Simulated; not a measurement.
# TiC/GaN/TaC: conductance against the thickness of the layer, part 2 of 6

How fast does the current through TiC/GaN/TaC fall with each added layer? The lower electrode is TiC rock salt(111), the upper one TaC rock salt(111); the barrier is GaN wurtzite(0001) (whole bilayers). In the first transport cell, after relaxation, the nearest pair of electrode and barrier is C–N at 3.14 Å, at a slant, too long for a bond, at the lower face and C–Ga at 2.52 Å, at a slant, at the upper one. A gap without bonds adds to the barrier. All share a net of side 3.062 Å, which strains the lower electrode by +0.0 %, the upper one by -3.3 % and the barrier by -4.9 %, against typed lattice constants near PBE's. The first steps treat the bulk electrodes alone.

PBE DFT, plane waves, PAW files (the session's first sound run).

So far. Step 3 (Layer spacing of the electrode, electrode TaC rock …): Little changed from the start: no atom moved by 0.005 Å and no cell edge by 0.1 %.

## (4) Relaxing the interfaces

System of this step: TiC/GaN/TaC. The cell holds 16 atoms: 2 Ti, 4 C, 4 N, 4 Ga and 2 Ta. Its edges and angles: a = 3.062 Å, b = 3.062 Å, c = 34.717 Å, α = 90.0°, β = 90.0°, γ = 120.0°. Vacuum lies along c.

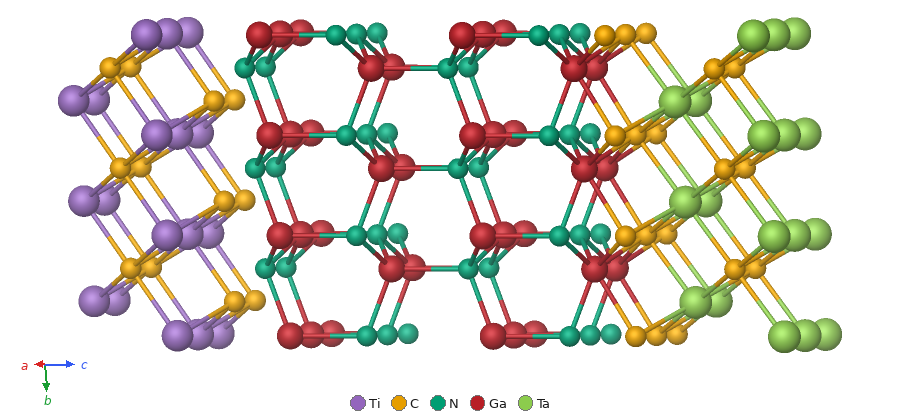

The cell of this step (titanium purple, carbon orange, nitrogen teal, gallium red, tantalum green). Bonds to atoms that aren't drawn are left out. 2×3×1 cells are drawn. Some periodic images of atoms are drawn too.

The starting distances are typed guesses, too rough for a quantity that is exponential in distance. A short slab in vacuum serves: only the barrier and the layers next to it are taken over, and later cells can add or drop layers in the barrier's middle. The dipole correction removes the field that unlike faces would set up across the vacuum.

File input.yaml:

```yaml
crystal:
  lattice:
    - [3.062, 0.0, 0.0]
    - [-1.531, 2.6517697864, 0.0]
    - [0.0, 0.0, 34.7168579317]
  atoms:
    - { symbol: Ti, position: [0.33333333, 0.66666667, 0.2304356004] }
    - { symbol: C, position: [0.66666667, 0.33333333, 0.2664382329] }
    - { symbol: Ti, position: [0.0, 0.0, 0.3024408655] }
    - { symbol: C, position: [0.33333333, 0.66666667, 0.3384434981] }
    - { symbol: "N", position: [0.66666667, 0.33333333, 0.3701283931] }
    - { symbol: Ga, position: [0.0, 0.0, 0.3893311062] }
    - { symbol: "N", position: [0.0, 0.0, 0.4481882023] }
    - { symbol: Ga, position: [0.66666667, 0.33333333, 0.4673909153] }
    - { symbol: "N", position: [0.66666667, 0.33333333, 0.5262480114] }
    - { symbol: Ga, position: [0.0, 0.0, 0.5454507245] }
    - { symbol: "N", position: [0.0, 0.0, 0.6043078205] }
    - { symbol: Ga, position: [0.66666667, 0.33333333, 0.6235105336] }
    - { symbol: C, position: [0.0, 0.0, 0.6551954286] }
    - { symbol: Ta, position: [0.33333333, 0.66666667, 0.693318419] }
    - { symbol: C, position: [0.66666667, 0.33333333, 0.7314414093] }
    - { symbol: Ta, position: [0.0, 0.0, 0.7695643996] }
kpoints:
  mp_grid: { grid: [8, 8, 1] }
scf:
  occupations: { method: fermi_dirac, width: 0.1 }
  max_iter: 150
hamiltonian:
  xc: pbe
efield:
  axis: 3
  dipole_correction: true
relax:
  f_tol: 0.04
  max_steps: 60
output:
  forces: true
```

The run is started by

```bash
$ dft run input.yaml --threads 4 --pin off --max-ram 12288MiB --backend cpu --events-out ev --progress --plain --runs-dir out
```

Numbers of over 12 decimals in the logs are rounded to 6 here.

The log of the run:

```text
[...]
Crystal: 16 atoms, lattice volume = 281.891 Å³
Basis set: ecut = 420 eV, 5469 PW (Γ), exchange–correlation on 48×48×480 points (8 copies of the dense FFT grid, shifted against one another)
Bands: 85, of which v1, the nominal top of the filled ones, is band 69 counted from 1 (68 counted from 0)
Symmetry: 6 space group operations
[...]
k-points: 10 of 64 (time reversal used)
[...]
SCF iter   1: F=—  HF=-42530.091845 eV  |F-HF|=—  |Δ(HF+E_count)|=         —  Δρ=3.68e-2  dr2=3.03e2  ethr=1.77e-3  p=-0.089 e·Å  D=-5.69e-2 V/Å  ΔV_dip=1.98 eV  dr2_dipole=3.75e2  V_vac-E_F(+/−)=5.95/3.98 eV  ⟨swp⟩=7.6  Hψ=4004  notcnv=0  defer=7
efield: sawtooth ramp at fractional position 0.9500 (placed from the atoms, in the widest stretch of the axis that holds none; the zero of the levels goes with the place), width 0.1000; the density the first Hamiltonian is built on has a dipole p = -0.089 e·Å; the dipole correction subtracts the counter field D = -5.69e-2 V/Å, which shifts the + side's vacuum level by +1.98 eV against the − side's; the planar-averaged density in the ramp window peaks in size at 1.3e-4 e/Å³
[...]
SCF iter   2: F=—  HF=-42528.923602 eV  |F-HF|=—  |Δ(HF+E_count)|=    1.17e0  Δρ=2.13e-2  dr2=4.94e1  ethr=1.77e-3  p=0.001 e·Å  D=3.83e-4 V/Å  ΔV_dip=-0.01 eV  dr2_dipole=5.18e1  V_vac-E_F(+/−)=4.46/4.48 eV  ⟨swp⟩=3.4  Hψ=1370  notcnv=0  defer=18
[...]
SCF iter  10: F=-42528.496964 eV  HF=-42528.496988 eV  |F-HF|=2.45e-5  |Δ(HF+E_count)|=   7.80e-6  Δρ=5.64e-5  dr2=2.29e-5  ethr=2.90e-8  p=-0.032 e·Å  D=-2.07e-2 V/Å  ΔV_dip=0.72 eV  dr2_dipole=4.96e-6  V_vac-E_F(+/−)=5.07/4.35 eV  ⟨swp⟩=3.6  Hψ=3448  notcnv=0
WARN: efield: at this solve's end the planar-averaged density reaches 1.86e-5 e/Å³ inside the ramp window [0.9212, 0.0788] (bound 1e-5 e/Å³), and -1.17e-5 e/Å³ on another of its planes; by the running means of the window's planes the mean density over a ramp is at most 1.21e-5 e/Å³, which is held to the bound (the quickstart, § The vacuum guard, A window that rings); the window's nearer edge stands 5.26 Å from this s [...]
SCF 1 converged in 10 iterations: F = -42528.496964 eV  dr2 = 2.29e-5
[...]
relax step   1: F+E_penalty+E_count = -42528.49696401 eV  Δ(F+E_penalty+E_count) = +0.000e0 eV  max|allowed force component| = 3.743e0 eV/Å  Δτ_max = 0.0000 Å  (10 SCF iters, dr2 threshold 4.00e-5 eV, accepted)
[...]
SCF iter   1: F=—  HF=-42530.665601 eV  |F-HF|=—  |Δ(HF+E_count)|=         —  Δρ=1.84e-2  dr2=2.66e0  ethr=1.92e-3  p=-0.032 e·Å  D=-2.07e-2 V/Å  ΔV_dip=0.72 eV  dr2_dipole=1.85e0  V_vac-E_F(+/−)=5.30/4.58 eV  ⟨swp⟩=1.0  Hψ=3332  notcnv=0  defer=7
efield: sawtooth ramp at fractional position 0.9500 (handed on by an earlier solve), width 0.1000; the density the first Hamiltonian is built on has a dipole p = -0.032 e·Å; the dipole correction subtracts the counter field D = -2.07e-2 V/Å, which shifts the + side's vacuum level by +0.72 eV against the − side's; the planar-averaged density in the ramp window peaks in size at 2.0e-5 e/Å³
[...]
SCF iter   2: F=—  HF=-42530.471098 eV  |F-HF|=—  |Δ(HF+E_count)|=   1.95e-1  Δρ=1.11e-2  dr2=6.89e-1  ethr=1.92e-3  p=-0.028 e·Å  D=-1.82e-2 V/Å  ΔV_dip=0.63 eV  dr2_dipole=8.40e-2  V_vac-E_F(+/−)=5.01/4.38 eV  ⟨swp⟩=2.7  Hψ=1274  notcnv=0  defer=7
[...]
SCF iter   8: F=-42530.382284 eV  HF=-42530.382346 eV  |F-HF|=6.16e-5  |Δ(HF+E_count)|=   3.55e-6  Δρ=6.68e-5  dr2=6.02e-5  ethr=7.25e-8  p=-0.025 e·Å  D=-1.57e-2 V/Å  ΔV_dip=0.55 eV  dr2_dipole=9.55e-6  V_vac-E_F(+/−)=4.94/4.39 eV  ⟨swp⟩=3.6  Hψ=3530  notcnv=0
[...]
SCF 2 converged in 8 iterations: F = -42530.382284 eV  dr2 = 6.02e-5
[...]
relax step   2: F+E_penalty+E_count = -42530.38228426 eV  Δ(F+E_penalty+E_count) = -1.885e0 eV  max|allowed force component| = 3.280e0 eV/Å  Δτ_max = 0.1945 Å  (8 SCF iters, dr2 threshold 1.00e-4 eV, accepted)
SCF iter   1: F=—  HF=-42531.883958 eV  |F-HF|=—  |Δ(HF+E_count)|=         —  Δρ=1.83e-2  dr2=1.34e1  ethr=3.10e-3  p=-0.025 e·Å  D=-1.57e-2 V/Å  ΔV_dip=0.55 eV  dr2_dipole=1.27e0  V_vac-E_F(+/−)=5.26/4.72 eV  ⟨swp⟩=4.8  Hψ=2344  notcnv=0  defer=3
[...]
SCF iter   9: F=-42531.526933 eV  HF=-42531.526940 eV  |F-HF|=6.82e-6  |Δ(HF+E_count)|=   9.69e-6  Δρ=5.70e-5  dr2=1.05e-5  ethr=7.25e-8  p=-0.025 e·Å  D=-1.63e-2 V/Å  ΔV_dip=0.57 eV  dr2_dipole=1.51e-6  V_vac-E_F(+/−)=4.91/4.35 eV  ⟨swp⟩=3.2  Hψ=3472  notcnv=0
[...]
SCF 3 converged in 9 iterations: F = -42531.526933 eV  dr2 = 1.05e-5
relax step   3: F+E_penalty+E_count = -42531.52693342 eV  Δ(F+E_penalty+E_count) = -1.145e0 eV  max|allowed force component| = 2.216e0 eV/Å  Δτ_max = 0.1946 Å  (9 SCF iters, dr2 threshold 1.00e-4 eV, accepted)
[... from here on, the SCF cycles and remarks between the steps are left out ...]
relax step   4: F+E_penalty+E_count = -42532.20848855 eV  Δ(F+E_penalty+E_count) = -6.816e-1 eV  max|allowed force component| = 1.253e0 eV/Å  Δτ_max = 0.2000 Å  (8 SCF iters, dr2 threshold 1.00e-4 eV, accepted)
relax step   5: F+E_penalty+E_count = -42532.60298429 eV  Δ(F+E_penalty+E_count) = -3.945e-1 eV  max|allowed force component| = 5.641e-1 eV/Å  Δτ_max = 0.2000 Å  (8 SCF iters, dr2 threshold 1.00e-4 eV, accepted)
relax step   6: F+E_penalty+E_count = -42532.74686776 eV  Δ(F+E_penalty+E_count) = -1.439e-1 eV  max|allowed force component| = 3.393e-1 eV/Å  Δτ_max = 0.2000 Å  (8 SCF iters, dr2 threshold 6.45e-5 eV, accepted)
relax step   7: F+E_penalty+E_count = -42532.79438163 eV  Δ(F+E_penalty+E_count) = -4.751e-2 eV  max|allowed force component| = 1.934e-1 eV/Å  Δτ_max = 0.2000 Å  (8 SCF iters, dr2 threshold 2.33e-5 eV, accepted)
relax step   8: F+E_penalty+E_count = -42532.76934751 eV  Δ(F+E_penalty+E_count) = +2.503e-2 eV  max|allowed force component| = 4.191e-1 eV/Å  Δτ_max = 0.1903 Å  (8 SCF iters, dr2 threshold 1.22e-5 eV, rejected (line search))
relax step   9: F+E_penalty+E_count = -42532.80557660 eV  Δ(F+E_penalty+E_count) = -1.119e-2 eV  max|allowed force component| = 6.584e-2 eV/Å  Δτ_max = 0.0914 Å  (10 SCF iters, accepted)
relax step  10: F+E_penalty+E_count = -42532.80755650 eV  Δ(F+E_penalty+E_count) = -1.980e-3 eV  max|allowed force component| = 6.588e-2 eV/Å  Δτ_max = 0.0659 Å  (11 SCF iters, accepted)
[...]
SCF iter   9: F=-42532.807870 eV  HF=-42532.807870 eV  |F-HF|=4.35e-8  |Δ(HF+E_count)|=   2.51e-8  Δρ=2.75e-6  dr2=4.95e-8  ethr=7.25e-11  p=-0.038 e·Å  D=-2.46e-2 V/Å  ΔV_dip=0.86 eV  dr2_dipole=1.19e-8  V_vac-E_F(+/−)=4.99/4.13 eV  ⟨swp⟩=5.7  Hψ=3395  notcnv=0
[...]
SCF 11 converged in 9 iterations: F = -42532.807870 eV  dr2 = 4.95e-8
relax step  11: F+E_penalty+E_count = -42532.80786990 eV  Δ(F+E_penalty+E_count) = -3.134e-4 eV  max|allowed force component| = 3.678e-2 eV/Å  Δτ_max = 0.0355 Å  (9 SCF iters, accepted)
SCF converged after 9 iterations
Free energy (F): -42532.807870 eV
[...]
Internal energy: -42532.476898 eV  (E = F + TS)
E sigma→0 (E₀):  -42532.642384 eV
Entropy (-TS):   -0.330972 eV (-20.686 meV/atom)
Fermi energy:    6.617555 eV
Dipole field:    D = -0.024509 V/Å  (p = -0.038180 e·Å, saw-weighted, corrected)
Work function:   Φ+ = 4.9838 eV   Φ− = 4.1318 eV (in doubt: plateau slope 1.1e-2 eV/Å)
Levels:          The Fermi level and band energies are counted from a zero that moves with the ramp; work functions are not
Vacuum region:   at the solve's end the planar-averaged density reaches 9.90e-5 e/Å³ inside the ramp window [0.9212, 0.0788] (bound 1e-5 e/Å³)
[...]
--- Forces (eV/Å), atoms counted from 1 ---
  atom   1  Ti     0.00000000     0.00000000     0.00734267
  atom   2  C      0.00000000    -0.00000000    -0.02076370
  atom   3  Ti     0.00000000     0.00000000    -0.00297798
  atom   4  C     -0.00000000    -0.00000000     0.01454169
  atom   5  N      0.00000000     0.00000000     0.00545562
  atom   6  Ga     0.00000000    -0.00000000     0.03679374
  atom   7  N     -0.00000000    -0.00000000    -0.01888490
  atom   8  Ga     0.00000000     0.00000000     0.01603895
  atom   9  N      0.00000000     0.00000000    -0.02420448
  atom  10  Ga    -0.00000000    -0.00000000    -0.01573235
  atom  11  N      0.00000000    -0.00000000     0.00767050
  atom  12  Ga     0.00000000     0.00000000    -0.00911717
  atom  13  C      0.00000000    -0.00000000     0.00124354
  atom  14  Ta     0.00000000    -0.00000000    -0.00734163
  atom  15  C      0.00000000     0.00000000    -0.00153643
  atom  16  Ta     0.00000000    -0.00000000     0.01162832
  max |Σ_I F_I| component: 1.56e-4 eV/Å
--- Relaxed structure (11 steps of the walk, 10 accepted, 0 SCFs on fresh bases) ---
  F+E_penalty+E_count = -42532.80786990 eV   max|allowed force component| = 3.678e-2 eV/Å
  atoms:
    - { symbol: Ti, position: [0.333333, 0.666667, 0.207159] }
    - { symbol: C, position: [0.666667, 0.333333, 0.232906] }
    - { symbol: Ti, position: [-4.8176356020635614e-17, 3.469446951953606e-17, 0.277545] }
    - { symbol: C, position: [0.333333, 0.666667, 0.301862] }
    - { symbol: N, position: [0.666667, 0.333333, 0.376632] }
    - { symbol: Ga, position: [-3.623979957543679e-17, 3.469446951953609e-17, 0.392883] }
    - { symbol: N, position: [-3.6302230906969343e-17, 3.4694469519536123e-17, 0.451592] }
    - { symbol: Ga, position: [0.666667, 0.333333, 0.471483] }
    - { symbol: N, position: [0.666667, 0.333333, 0.528640] }
    - { symbol: Ga, position: [-3.6219325576833513e-17, 3.469446951953609e-17, 0.549052] }
    - { symbol: N, position: [-3.705293591513443e-17, 3.4694469519535963e-17, 0.605922] }
    - { symbol: Ga, position: [0.666667, 0.333333, 0.628780] }
    - { symbol: C, position: [-2.7066422976614076e-17, 3.4694469519535963e-17, 0.680610] }
    - { symbol: Ta, position: [0.333333, 0.666667, 0.713351] }
    - { symbol: C, position: [0.666667, 0.333333, 0.754816] }
    - { symbol: Ta, position: [-2.974281884733174e-17, 3.469446951953607e-17, 0.788601] }
```

Wall time 75 s (4 threads of Arm Neoverse V1, shared host); peak memory 0.95 GiB; 4.9 min of CPU time.

The steps of the relaxation:

| step | energy less that of the first step (eV) | largest force component (eV/Å) |
| --- | --- | --- |
| 1 | 0.0000 | 3.7431 |
| 2 | -1.8853 | 3.2805 |
| 3 | -3.0300 | 2.2161 |
| 4 | -3.7115 | 1.2531 |
| 5 | -4.1060 | 0.5641 |
| 6 | -4.2499 | 0.3393 |
| 7 | -4.2974 | 0.1934 |
| 8 | -4.2724 | 0.4191 |
| 9 | -4.3086 | 0.0658 |
| 10 | -4.3106 | 0.0659 |
| 11 | -4.3109 | 0.0368 |

Relaxation step 8 was tried and not accepted.

The run keeps the 6 symmetry operations that it works with, so distortions that break them were not tested.

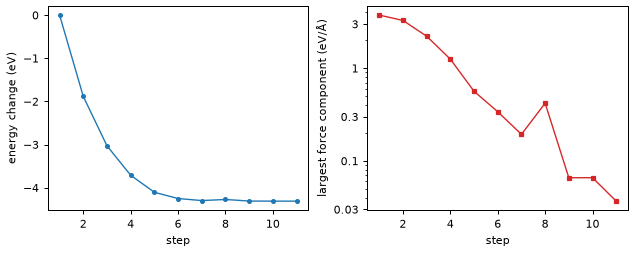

Energy and largest force along the relaxation.

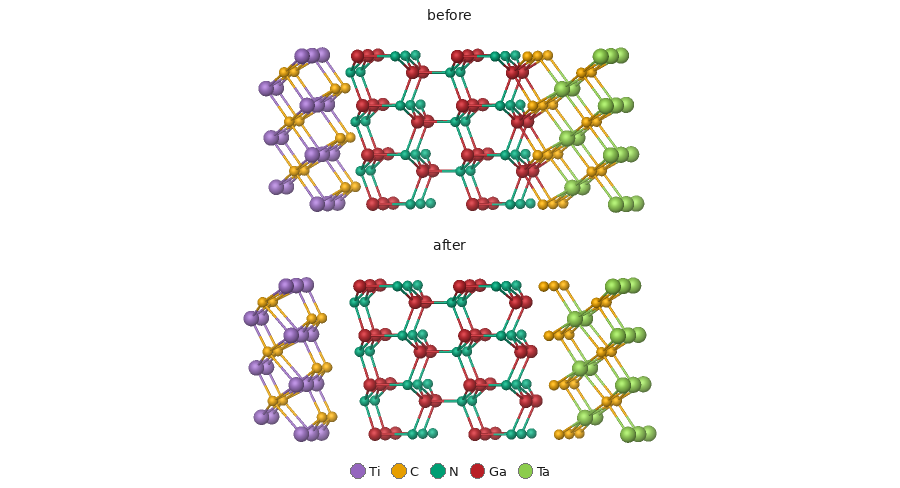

The structure before and after the relaxation, drawn at the same scale. Bonds to atoms that aren't drawn are left out.

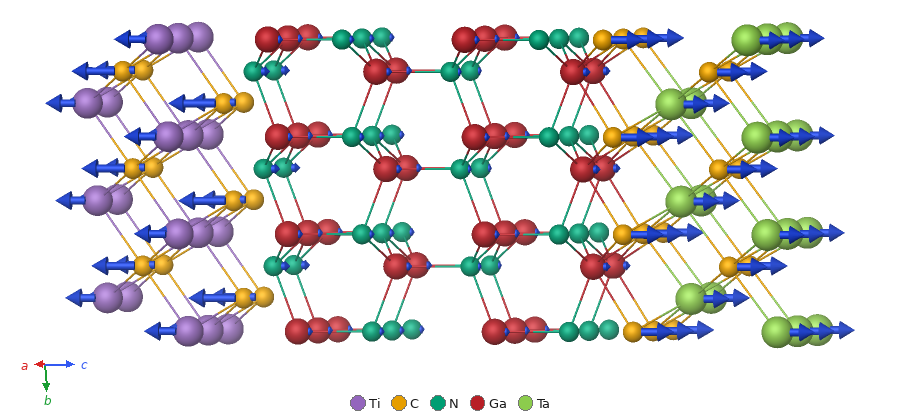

Displacements in the relaxation, scaled; the longest in the cell stands for 1.27 Å. Bonds to atoms that aren't drawn are left out. 2×3×1 cells are drawn. Some periodic images of atoms are drawn too.

The atoms that moved most (Å):

| atom | dx | dy | dz | length |
| --- | --- | --- | --- | --- |
| C4 | 0.000 | 0.000 | -1.270 | 1.270 |
| C2 | 0.000 | 0.000 | -1.164 | 1.164 |
| C13 | 0.000 | 0.000 | 0.882 | 0.882 |
| Ti3 | 0.000 | 0.000 | -0.864 | 0.864 |
| C15 | 0.000 | 0.000 | 0.811 | 0.811 |
| Ti1 | 0.000 | 0.000 | -0.808 | 0.808 |
| Ta14 | 0.000 | 0.000 | 0.695 | 0.695 |
| Ta16 | 0.000 | 0.000 | 0.661 | 0.661 |

Numbers from this step:

```
free energy  : -42532.8079 eV
Fermi energy : 6.618 eV
```

The largest force component on a free atom ends at 0.037 eV/Å. At one or more of this run's solves the program warned of density in the dipole ramp over its bound, where dipole, forces and levels can be off.

(Continued in part 3 of 6.)

[Logs are printed without paths, hosts, clocks, repeated set-up lines and the standing remarks that a program may print on its own settings, such as how far it seeks lower states.]

[Hosts, paths, dates, database ids (printed as entryN), source tags and the programs' standing remarks are cut or masked in the printed files.]
